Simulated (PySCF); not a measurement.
# C₅H₁₆N₂Si (SMILES CCN(N[SiH3])C(C)C): what the fields show

```json
{"atom": "C", "x (Å)": "-2.1584", "y (Å)": "-1.3635", "z (Å)": "0.4865"}
{"atom": "C", "x (Å)": "-0.8656", "y (Å)": "-1.1726", "z (Å)": "-0.2972"}
{"atom": "N", "x (Å)": "-0.1796", "y (Å)": "0.0224", "z (Å)": "0.1625"}
{"atom": "N", "x (Å)": "-0.8906", "y (Å)": "1.1673", "z (Å)": "-0.2355"}
{"atom": "Si", "x (Å)": "-1.0727", "y (Å)": "2.4790", "z (Å)": "0.8583"}
{"atom": "C", "x (Å)": "1.2499", "y (Å)": "0.0995", "z (Å)": "-0.1324"}
{"atom": "C", "x (Å)": "2.0228", "y (Å)": "-0.8482", "z (Å)": "0.7833"}
{"atom": "C", "x (Å)": "1.6204", "y (Å)": "-0.1371", "z (Å)": "-1.6027"}
{"atom": "H", "x (Å)": "-2.8030", "y (Å)": "-0.4992", "z (Å)": "0.3536"}
{"atom": "H", "x (Å)": "-1.9357", "y (Å)": "-1.4673", "z (Å)": "1.5446"}
{"atom": "H", "x (Å)": "-2.6794", "y (Å)": "-2.2535", "z (Å)": "0.1417"}
{"atom": "H", "x (Å)": "-0.2113", "y (Å)": "-2.0287", "z (Å)": "-0.1313"}
{"atom": "H", "x (Å)": "-1.0978", "y (Å)": "-1.1122", "z (Å)": "-1.3751"}
{"atom": "H", "x (Å)": "-0.8999", "y (Å)": "1.3196", "z (Å)": "-1.2424"}
{"atom": "H", "x (Å)": "-1.5703", "y (Å)": "1.8968", "z (Å)": "2.0996"}
{"atom": "H", "x (Å)": "0.1522", "y (Å)": "3.2468", "z (Å)": "1.1479"}
{"atom": "H", "x (Å)": "-2.0274", "y (Å)": "3.3568", "z (Å)": "0.1808"}
{"atom": "H", "x (Å)": "1.5297", "y (Å)": "1.1261", "z (Å)": "0.1330"}
{"atom": "H", "x (Å)": "1.8920", "y (Å)": "-1.8843", "z (Å)": "0.4819"}
{"atom": "H", "x (Å)": "1.6741", "y (Å)": "-0.7356", "z (Å)": "1.8058"}
{"atom": "H", "x (Å)": "3.0839", "y (Å)": "-0.6152", "z (Å)": "0.7434"}
{"atom": "H", "x (Å)": "1.0546", "y (Å)": "0.5255", "z (Å)": "-2.2561"}
{"atom": "H", "x (Å)": "1.4219", "y (Å)": "-1.1666", "z (Å)": "-1.8923"}
{"atom": "H", "x (Å)": "2.6783", "y (Å)": "0.0640", "z (Å)": "-1.7501"}
```

Geometry: GFN2-xTB.

These are results of PBE0/pcSseg-1, SCF density, gas phase, non-relativistic (PySCF), not measurements.

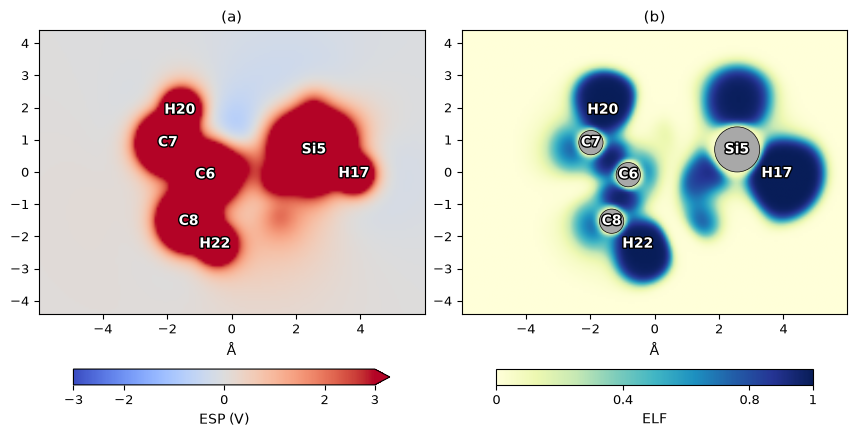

Figure 1. (a) electrostatic potential; (b) ELF on the plane of atoms C7, C6 and C8. Grey discs cover the atomic cores in the ELF map.

Q: Read the bonding off the picture.

A: The section cuts through Si, C and H sites. C–C (1.53 Å): the ELF peaks at about 0.95 between the atoms (a shared electron pair). C–H (1.09 Å): the ELF climbs to about 1 towards the hydrogen, as it does in any bond to H (an ordinary covalent bond to hydrogen). Si–H (1.46 Å): the ELF climbs to about 1 towards the hydrogen. In this plane, outside the dense part of the molecule, the potential is most negative (−0.7 V) near N3, which lies off the plane.

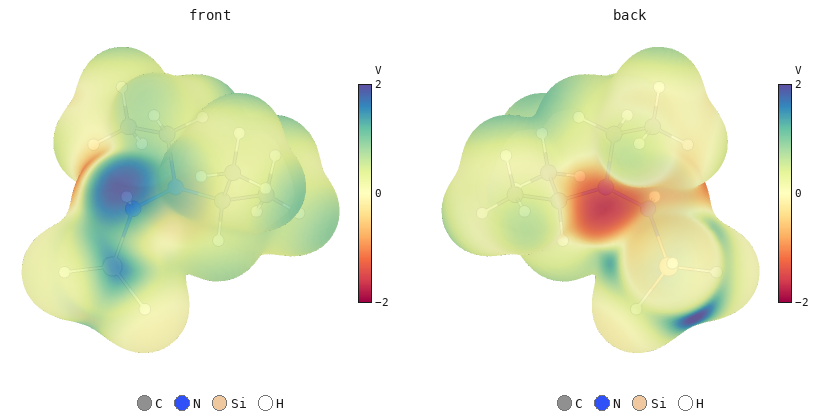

Figure 2. The electrostatic potential painted on the density surface at 0.004 e/bohr³, seen from the front and from behind; the colour scale runs from red (negative) to blue (positive).

Q: Describe the electrostatic potential map.

A: The most negative region (about −1.5 V, or −35 kcal/mol for a unit charge) lies over N3, the most positive (about +1.9 V, or +44 kcal/mol for a unit charge) over Si5 and H14. N3 is a likely acceptor of a hydrogen bond.

Q: How polar is the molecule by this calculation?

A: Its dipole moment is 1.53 D.

Cost: the PBE0/pcSseg-1 NMR shielding run behind this (24 atoms in its input) needed 2.9 min of wall time on one thread (processor not recorded).
